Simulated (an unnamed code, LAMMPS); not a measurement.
# Liquid K2CO3 at 1100 K (96 atoms): from LDA to hybrid functionals, part 2 of 4

Wanted: a ladder of functionals for liquid K2CO3 at 1100 K (96 atoms) at one geometry.

unnamed code; Kohn-Sham DFT, PBE, PAW (set soft_2), plane waves.

The cell: 16 C, 48 O and 32 K. The starting topology of bonds comes from the classical model. Sampling is at Γ alone, for a cell whose shortest periodic width is 12 Å.

So far. Step 3 (Plane-wave single point): The r.m.s. force component of 2.3 eV/Å and the pressure of 3.4 GPa set the scale for the differences below.

**4. Functional HSE06**

HSE06 mixes in a quarter of exact exchange at short range, which counters self-interaction, at a higher cost.

This step: Kohn-Sham DFT, HSE06, PAW (set soft_2), plane waves (unnamed code).

Input file input.yaml:

```yaml
crystal:
  lattice:
    - [12.39543, 0.0, 0.0]
    - [0.0, 12.39543, 0.0]
    - [0.0, 0.0, 12.39543]
  atoms:
    [... the 96 atom lines of step 3 ...]
kpoints:
  mp_grid: { grid: [1, 1, 1] }
hamiltonian:
  xc: hse06
scf:
  occupations: { method: fixed }
output:
  forces: true
  stress: true
  populations: true
  dos:
    method: { smearing: { sigma: 0.08 } }
    de: 0.1
    projected: { site_lists: { C: [C], K: [K], O: [O] } }
  eigenvalues: true
```

The run is started by

```
$ dft run input.yaml --threads 6 --pin off --max-ram 102400MiB --backend cuda --events-out ev --progress --plain --runs-dir out
```

The log of the run:

```text
Warning: output.stress: scf.convergence.dr2_threshold = 1e-7 eV (the SCF's general default) is looser than the 1.6e-9 eV advised for a printed stress (1e-10 eV for each atom of the cell: 96, of which 16 are counted). What an SCF threshold leaves in a stress goes as its square root, and in the free energy as the threshold itself, and one threshold admits the most on a small cell: [...]
Warning: output.stress: scf.exx.energy_threshold = 1e-6 eV is looser than the 1.6e-7 eV advised for a stress under a hybrid functional (1e-8 eV for each atom of the cell: 96, of which 16 are counted). Every SCF of the exchange loop can meet its threshold on dr2 while the loop round them stops early: [...]
[...]
davidson cushion auto → on  (no smearing: the cushion is to keep the highest requested band from converging to the state above it; pin scf.eigensolver.cushion to override)
[...]
GPU FFT provider: cuFFT
GPU libraries: cuBLAS 13.8.2, cuFFT 12.4.0, cuSOLVER 12.3.4
Crystal: 96 atoms, lattice volume = 1904.517 Å³
Basis set: ecut = 420 eV, 37385 PW (Γ), exchange–correlation on 180×180×180 points (8 copies of the dense FFT grid, shifted against one another)
Bands: 416, of which v1, the nominal top of the filled ones, is band 320 counted from 1 (319 counted from 0)
Symmetry: 1 space group operations
[...]
k-points: 1
[...]
GPU buffer pool allocated for 729000 grid points (all kernels)
[...]
SCF iter   1: F=—  HF=-80489.596234 eV  |F-HF|=—  |Δ(HF+E_count)|=         —  Δρ=2.45e-3  dr2=2.01e-1  ethr=1.77e-3  ⟨swp⟩=14.0  Hψ=2800  notcnv=0  reapply=1
[...]
iter 5 solved again at ethr=2.42e-8 eV; its pass at ethr=3.80e-7 eV (dr2=1.55e-4 eV) is discarded
SCF iter   5: F=-80489.642814 eV  HF=-80489.642700 eV  |F-HF|=1.14e-4  |Δ(HF+E_count)|=   1.20e-3  Δρ=1.11e-4  dr2=1.57e-4  ethr=2.42e-8  ⟨swp⟩=4.0  Hψ=2169  notcnv=0
SCF 1 stopped early in 5 iterations: F = -80489.642814 eV  dr2 = 1.57e-4
[...]
GPU FFT provider: cuFFT
GPU libraries: cuBLAS 13.8.2, cuFFT 12.4.0, cuSOLVER 12.3.4
[...]
GPU buffer pool allocated for 729000 grid points (all kernels)
[...]
Exchange kernel: α = 0.2500, screened, ω = 0.2079 Å⁻¹, Wigner–Seitz truncation, v(0) = 989.0244 eV·Å³, q-mesh 1×1×1, nearest image of the exchange supercell L = 12.40 Å, pair-density grid 60×60×60, without the augmentation charges, whose exchange is taken in its separable form (sized by the pseudopotential files, 81×81×81 at the most)
Frozen-core exchange: fock
SCF iter   1: F=—  HF=-80507.583339 eV  |F-HF|=—  |Δ(HF+E_count)|=         —  Δρ=7.24e-3  dr2=9.15e-1  ethr=2.46e-7  ⟨swp⟩=12.0  Hψ=3430  notcnv=0  reapply=1
[...]
SCF iter   6: F=—  HF=-80507.467847 eV  |F-HF|=—  |Δ(HF+E_count)|=   8.70e-3  Δρ=4.22e-4  dr2=2.89e-3  ethr=3.06e-8  ⟨swp⟩=6.0  Hψ=1694  notcnv=0
SCF iter   7: F=-80507.466930 eV  HF=-80507.466964 eV  |F-HF|=3.38e-5  |Δ(HF+E_count)|=   8.83e-4  Δρ=6.72e-5  dr2=6.58e-5  ethr=3.06e-8  ⟨swp⟩=4.0  Hψ=1492  notcnv=0
SCF 2 stopped early in 7 iterations: F = -80507.466930 eV  dr2 = 6.58e-5
  Residual-converged pass: ⟨swp⟩=4.0  Hψ=1201  notcnv=0  max |occ|·‖R‖ = 4.9e-6 eV (tolerance 6.7e-6 eV)  dr2=6.61e-5  dr2_onsite=2.79e-6  max |Δocc| = 0.0e0
[...]
hybrid outer 1: dexx = +2.265e-1 eV, tail = 3.15e-4 eV
GPU FFT provider: cuFFT
GPU libraries: cuBLAS 13.8.2, cuFFT 12.4.0, cuSOLVER 12.3.4
GPU buffer pool allocated for 729000 grid points (all kernels)
[...]
Frozen-core exchange: fock
SCF iter   1: F=—  HF=-80507.465388 eV  |F-HF|=—  |Δ(HF+E_count)|=         —  Δρ=6.50e-5  dr2=5.28e-5  ethr=2.46e-7  ⟨swp⟩=7.0  Hψ=1161  notcnv=0
[...]
SCF iter   5: F=—  HF=-80507.465378 eV  |F-HF|=—  |Δ(HF+E_count)|=   9.76e-8  Δρ=2.05e-6  dr2=4.55e-8  ethr=1.23e-11  ⟨swp⟩=13.0  Hψ=1617  notcnv=0
SCF iter   6: F=-80507.465378 eV  HF=-80507.465378 eV  |F-HF|=6.98e-10  |Δ(HF+E_count)|=   1.17e-8  Δρ=3.19e-7  dr2=2.07e-9  ethr=7.38e-12 (applied; sched 6.96e-12)  ⟨swp⟩=4.0  Hψ=1067  notcnv=0
SCF 3 converged in 6 iterations: F = -80507.465378 eV  dr2 = 2.07e-9
[...]
hybrid outer 2: dexx = +6.758e-6 eV, tail = 3.73e-8 eV, Δε = 4.14e-3 eV (about 5.24e-5 eV left of the loop's levels), ΔF = 1.05e-2 eV/Å (tail 6.30e-4)
the search or the solves at the SCF's close seem to have found levels that the self-consistency loop had missed (the run counts 1). By its estimate they hold under 1e-12 electrons; where the run keeps them, the occupations were computed again with them
hybrid SCF converged: 2 outer / 13 inner (+5 warm-up), last move |dexx| = 6.76e-6 eV, tail = 3.73e-8 eV
Stability not checked: this state was not tested for a lower state beside it, because the functional holds exact exchange (a hybrid, or Hartree-Fock), whose exchange loop this test does not read (fock_operator; see scf.lower_state_search)
Free energy (F): -80507.465379 eV
Frozen-core exchange: fock
[...]
Internal energy: -80507.465379 eV  (E = F + TS)
E sigma→0 (E₀):  -80507.465379 eV
Fermi energy:    2.684079 eV
[...]
Σ components = -80507.465379   (vs F -80507.465379, Δ=1.46e-11)
--- Forces (eV/Å), atoms counted from 1 ---
  atom   1  C      0.16612679     2.24116408    -3.40170997
  atom   2  O     -0.92043143     3.07808589     5.09165817
  atom   3  O      1.88654948     1.61320734    -1.52341421
  atom   4  O     -1.94681080    -6.45383382    -0.54944196
[...]
atom  96  K     -0.32394579    -0.01643039    -0.15783105
  max |Σ_I F_I| component: 2.68e-4 eV/Å
--- Stress (GPa, compression-positive) ---
        1.044350       0.404957      -0.745710
        0.404957       1.873211       0.666288
       -0.745712       0.666288       0.929194
  P = ⅓ Tr σ = 1.2823 GPa (12.823 kbar)
--- Band table (eV) ---
[...]
--- Löwdin populations: 96 sites ---
  site symbol       q [e]
     0      C      3.2845
     1      O      6.6816
     2      O      6.7240
[...]
95      K      8.1469
  spilling = 0.008148 (of n_electrons = 640.000000)
```

Run time: 52 s. Hardware: 1 × NVIDIA H100 80GB HBM3 with 6 threads of AMD EPYC 7R13 (Zen 3), shared host; peak memory 4.7 GiB; 3.3 min of CPU time.

That memory is the host's; the program planned up to 5.6 GiB on the GPU.

The program notes that the exchange threshold is loose for the stress and the SCF threshold is loose for the stress.

Forces differ from the reference by 417 meV/Å r.m.s., 18 % of their size; the pressure by -2.1 GPa and the gap by +1.4 eV.

Numbers from this run:

| Property | Result |
| --- | --- |
| free energy | -80507.4654 eV |
| free energy per atom | -838.6194 eV/atom |
| SCF cycles | 18 |
| pressure | 1.282 GPa |
| r.m.s. force component | 2.174 eV/Å |
| longest force | 12.8 eV/Å |
| Fermi energy | 2.684 eV |
| gap (highest filled to lowest empty level) | 2.747 eV |
| spilling of the projection | 0.008148 |

Length of the force by element and coordination:

```tsv
element	coordination	atoms	mean length of the force (eV/Å)	spread	least	most
C	all	16	4.89	2.53	1.50	9.87
K	all	32	0.583	0.299	0.161	1.55
K	2	1	0.562	0	0.562	0.562
K	3	3	0.959	0.418	0.6	1.55
K	4	3	0.518	0.155	0.361	0.728
K	5	5	0.685	0.402	0.341	1.45
K	6	10	0.474	0.216	0.161	0.879
K	7	7	0.564	0.222	0.355	0.999
K	8	3	0.516	0.0711	0.422	0.593
O	all	48	3.31	2.64	0.657	12.8
O	3	2	8.12	3.48	4.65	11.6
O	4	18	2.29	1.29	0.657	5.15
O	5	18	3.34	2.19	0.714	8.12
O	6	9	4.49	3.53	1.22	12.8
O	7	1	1.03	0	1.03	1.03
```

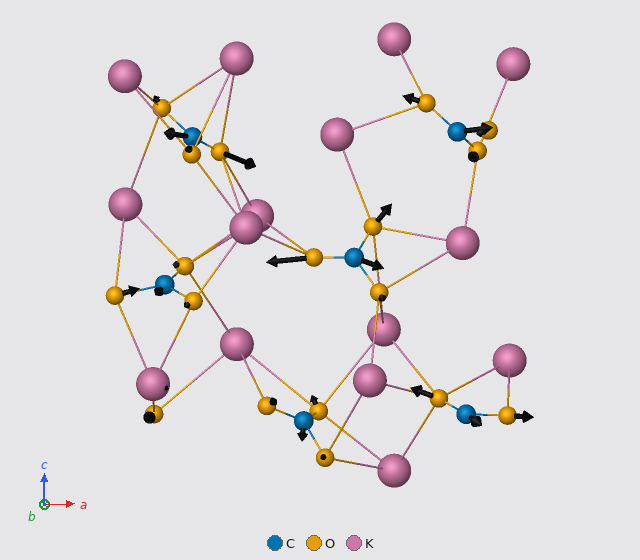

Forces as arrows; the longest in the cell is 12.8 eV/Å. Drawn is a slice 5 Å thick, seen along the normal of the ac plane.

Löwdin charges by element and coordination (they lack the spilled electrons, 0.054 e an atom on average):

```tsv
element	coordination	atoms	mean charge (e)	spread	least	most
C	all	16	0.707	0.0227	0.666	0.743
K	all	32	0.858	0.012	0.829	0.883
K	2	1	0.882	0	0.882	0.882
K	3	3	0.869	0.0114	0.856	0.883
K	4	3	0.866	0.0096	0.853	0.876
K	5	5	0.856	0.0093	0.845	0.873
K	6	10	0.855	0.0076	0.840	0.867
K	7	7	0.86	0.0096	0.848	0.872
K	8	3	0.844	0.0114	0.829	0.856
O	all	48	-0.699	0.0426	-0.796	-0.607
O	3	2	-0.679	0.031	-0.710	-0.648
O	4	18	-0.695	0.0406	-0.796	-0.641
O	5	18	-0.698	0.0464	-0.748	-0.607
O	6	9	-0.716	0.0374	-0.762	-0.640
O	7	1	-0.678	0	-0.678	-0.678
```

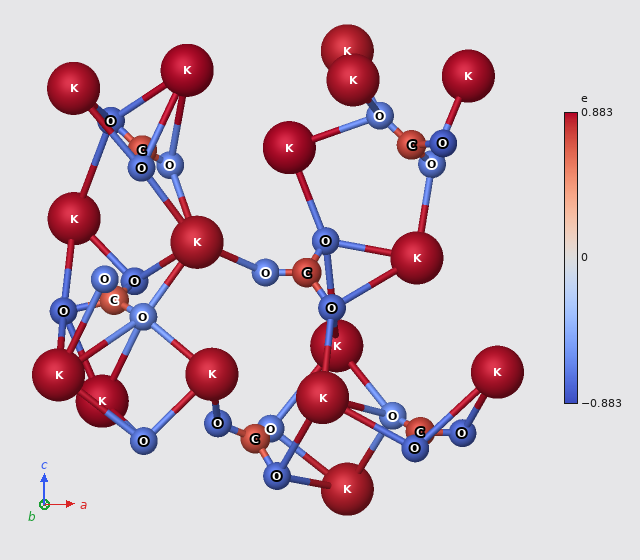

Atoms coloured by Löwdin charge. Drawn is a slice 5 Å thick, seen along the normal of the ac plane.

States in the cell by windows of 1 eV, zero at the Fermi level; the larger projections on atomic orbitals stand beside the total:

```tsv
from (eV)	to (eV)	total	O p	K s	C p	O s	K p
-14	-13	22.4	0.3	0.1	0.0	0.0	22.0
-13	-10	0.0	0.0	0.0	0.0	0.0	0.0
-10	-9	17.1	9.6	0.5	0.1	4.8	0.2
-9	-8	14.1	8.0	0.4	0.2	4.0	0.2
-8	-7	63.1	41.1	0.6	12.2	7.4	0.6
-7	-6	33.7	21.2	0.2	8.9	2.7	0.3
-6	-4	0.0	0.0	0.0	0.0	0.0	0.0
-4	-3	41.2	39.3	0.9	0.1	0.1	0.2
-3	-2	77.6	75.0	0.7	0.1	0.1	0.3
-2	-1	28.4	27.7	0.1	0.0	0.0	0.1
-1	0	11.9	11.6	0.0	0.0	0.0	0.0
0	1	0.9	0.9	0.0	0.0	0.0	0.0
1	2	0.0	0.0	0.0	0.0	0.0	0.0
2	3	2.0	0.0	1.6	0.0	0.2	0.0
3	4	4.6	0.2	3.4	0.1	0.2	0.0
4	5	16.0	0.9	10.1	0.9	0.7	0.1
```

The curve was stored every 0.10 eV, coarse against its broadening of 0.08 eV, so these counts are rough.

With fixed occupations the program's Fermi level is the highest filled level; weight inside the gap is the broadening of levels at its edges.

Between -26 and -14 eV lie 265 more states.

The stored curve holds about 576 of the 640 electrons; the rest, give or take the few that broadening carries across the Fermi level, lie in deeper levels below its range.

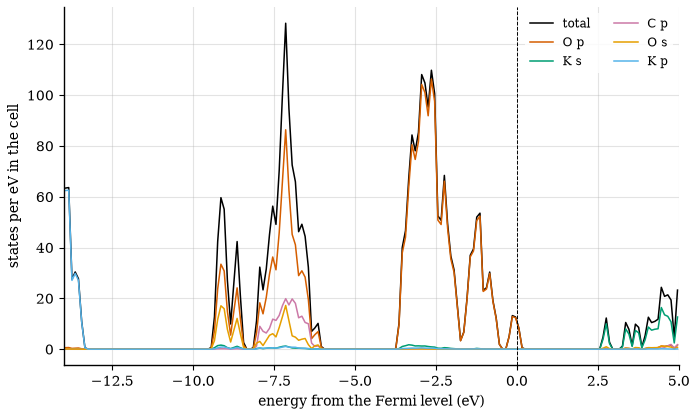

Total and projected density of states, with the broadening of the input.

The levels nearest the highest filled one (over half full), pooled over k-points and spins:

```tsv
level less the highest filled one (eV)	occupation
-0.912	2
-0.833	2
-0.802	2
-0.666	2
-0.155	2
0	2
2.75	0
3.40	0
3.70	0
4.04	0
4.22	0
4.41	0
```

**5. Functional r2SCAN (500 eV)**

The meta-GGA r2SCAN uses the kinetic energy density as well as the density and its gradient. Besides, the cutoff goes from 420 to 500 eV.

This step: Kohn-Sham DFT, r2SCAN, PAW (set soft_2), plane waves (unnamed code).

Edit input.yaml of step 4 so:

```diff
@@ -10,3 +10,3 @@
 hamiltonian:
-  xc: hse06
+  xc: r2scan
 scf:
```

The log of the run:

```text
[...]
GPU FFT provider: cuFFT
GPU libraries: cuBLAS 13.8.2, cuFFT 12.4.0, cuSOLVER 12.3.4
Crystal: 96 atoms, lattice volume = 1904.517 Å³
Basis set: ecut = 500 eV, 48489 PW (Γ), exchange–correlation on 384×384×384 points (64 copies of the dense FFT grid, shifted against one another)
Bands: 416, of which v1, the nominal top of the filled ones, is band 320 counted from 1 (319 counted from 0)
Symmetry: 1 space group operations
[...]
k-points: 1
[...]
GPU buffer pool allocated for 884736 grid points (all kernels)
GPU transforms: local potential: pruned to the plane-wave sphere, on 90×90×90; band sums: pruned to the plane-wave sphere, on 96×96×96
[...]
SCF iter   1: F=—  HF=-80709.856665 eV  |F-HF|=—  |Δ(HF+E_count)|=         —  Δρ=7.82e-3  dr2=1.17e0  dr2_τ=9.09e0  ethr=1.77e-3  ⟨swp⟩=5.0  Hψ=1474  notcnv=0  defer=94
[...]
SCF iter  10: F=—  HF=-80711.299507 eV  |F-HF|=—  |Δ(HF+E_count)|=   2.58e-6  Δρ=4.19e-6  dr2=3.48e-7  dr2_τ=4.02e-8  ethr=1.47e-10  ⟨swp⟩=3.0  Hψ=613  notcnv=0  defer=94
SCF iter  11: F=-80711.299508 eV  HF=-80711.299508 eV  |F-HF|=6.54e-8  |Δ(HF+E_count)|=   4.01e-7  Δρ=1.13e-6  dr2=3.01e-8  dr2_τ=2.94e-9  ethr=1.56e-11  ⟨swp⟩=16.0  Hψ=3046  notcnv=0
SCF 1 converged in 11 iterations: F = -80711.299508 eV  dr2 = 3.01e-8
[...]
SCF converged after 11 iterations
Free energy (F): -80711.299508 eV
[...]
Internal energy: -80711.299508 eV  (E = F + TS)
E sigma→0 (E₀):  -80711.299508 eV
Fermi energy:    3.529973 eV
[...]
Σ components = -80711.299508   (vs F -80711.299508, Δ=0.00e0)
--- Forces (eV/Å), atoms counted from 1 ---
  atom   1  C      0.24192765     2.18443912    -3.30303403
  atom   2  O     -1.04871751     3.27973819     5.40317175
  atom   3  O      2.12676597     1.83418692    -1.83868381
  atom   4  O     -2.10569228    -6.80493299    -0.63744742
[...]
atom  96  K     -0.32273696    -0.00960806    -0.14882688
  max |Σ_I F_I| component: 1.32e-4 eV/Å
--- Stress (GPa, compression-positive) ---
        1.322927       0.411824      -0.877189
        0.411824       1.997793       0.896737
       -0.877189       0.896737       1.012386
  P = ⅓ Tr σ = 1.4444 GPa (14.444 kbar)
--- Band table (eV) ---
[...]
--- Löwdin populations: 96 sites ---
  site symbol       q [e]
     0      C      3.2892
     1      O      6.6756
     2      O      6.7172
[...]
95      K      8.1513
  spilling = 0.008216 (of n_electrons = 640.000000)
```

Run time: 7 s. Hardware: 1 × NVIDIA H100 80GB HBM3 with 6 threads; peak memory 1.6 GiB.

That memory is the host's; the program planned up to 5.8 GiB on the GPU.

Forces differ from the reference by 228 meV/Å r.m.s., 10.0 % of their size; the pressure by -2.0 GPa and the gap by +0.57 eV.

**6. Functional LDA**

LDA has no gradient correction and tends to overbind.

This step: Kohn-Sham DFT, LDA, PAW (set soft_2), plane waves (unnamed code).

Edit input.yaml of step 5 so:

```diff
@@ -10,3 +10,3 @@
 hamiltonian:
-  xc: r2scan
+  xc: lda
 scf:
```

The log of the run:

```text
[...]
GPU FFT provider: cuFFT
GPU libraries: cuBLAS 13.8.2, cuFFT 12.4.0, cuSOLVER 12.3.4
Crystal: 96 atoms, lattice volume = 1904.517 Å³
Basis set: ecut = 420 eV, 37385 PW (Γ)
Bands: 416, of which v1, the nominal top of the filled ones, is band 320 counted from 1 (319 counted from 0)
Symmetry: 1 space group operations
[...]
k-points: 1
[...]
GPU buffer pool allocated for 729000 grid points (all kernels)
[...]
SCF iter   1: F=—  HF=-78448.093639 eV  |F-HF|=—  |Δ(HF+E_count)|=         —  Δρ=9.57e-3  dr2=1.54e0  ethr=1.77e-3  ⟨swp⟩=5.0  Hψ=1473  notcnv=0  defer=94
[...]
SCF iter  10: F=—  HF=-78447.657917 eV  |F-HF|=—  |Δ(HF+E_count)|=   1.34e-6  Δρ=3.75e-6  dr2=3.67e-7  ethr=4.25e-10  ⟨swp⟩=2.0  Hψ=613  notcnv=0  defer=92
SCF iter  11: F=-78447.657918 eV  HF=-78447.657918 eV  |F-HF|=4.77e-8  |Δ(HF+E_count)|=   3.38e-7  Δρ=1.55e-6  dr2=6.78e-8  ethr=1.56e-11  ⟨swp⟩=17.0  Hψ=2847  notcnv=0
SCF 1 converged in 11 iterations: F = -78447.657918 eV  dr2 = 6.78e-8
[...]
SCF converged after 11 iterations
Free energy (F): -78447.657918 eV
[...]
Internal energy: -78447.657918 eV  (E = F + TS)
E sigma→0 (E₀):  -78447.657918 eV
Fermi energy:    3.488976 eV
[...]
Σ components = -78447.657918   (vs F -78447.657918, Δ=0.00e0)
--- Forces (eV/Å), atoms counted from 1 ---
  atom   1  C      0.28738951     2.13747906    -3.17838986
  atom   2  O     -0.97760048     3.15237327     5.15586078
  atom   3  O      1.90827084     1.75304062    -1.75441875
  atom   4  O     -2.07576589    -6.51964406    -0.52669377
[...]
atom  96  K     -0.39179234     0.04837820    -0.30043366
  max |Σ_I F_I| component: 1.36e-4 eV/Å
--- Stress (GPa, compression-positive) ---
       -0.895570       0.347483      -0.795319
        0.347483       0.024766       0.780499
       -0.795319       0.780499      -1.167930
  P = ⅓ Tr σ = -0.6796 GPa (-6.796 kbar)
--- Band table (eV) ---
[...]
--- Löwdin populations: 96 sites ---
  site symbol       q [e]
     0      C      3.3572
     1      O      6.6313
     2      O      6.6724
[...]
95      K      8.1723
  spilling = 0.008864 (of n_electrons = 640.000000)
```

Elapsed: 4.6 s, on 1 × NVIDIA H100 80GB HBM3 with 6 threads; peak memory 1.2 GiB.

That memory is the host's; the program planned up to 5 GiB on the GPU.

Forces differ from the reference by 318 meV/Å r.m.s., 14 % of their size; the pressure by -4.1 GPa and the gap by -0.11 eV.

(Part 2 of 4 ends here.)

[Logs are printed without paths, hosts, clocks, repeated set-up lines and the standing remarks that a program may print on its own settings, such as how far it seeks lower states.]

[Hosts, paths, dates, database ids (printed as entryN), source tags and the programs' standing remarks are cut or masked in the printed files.]
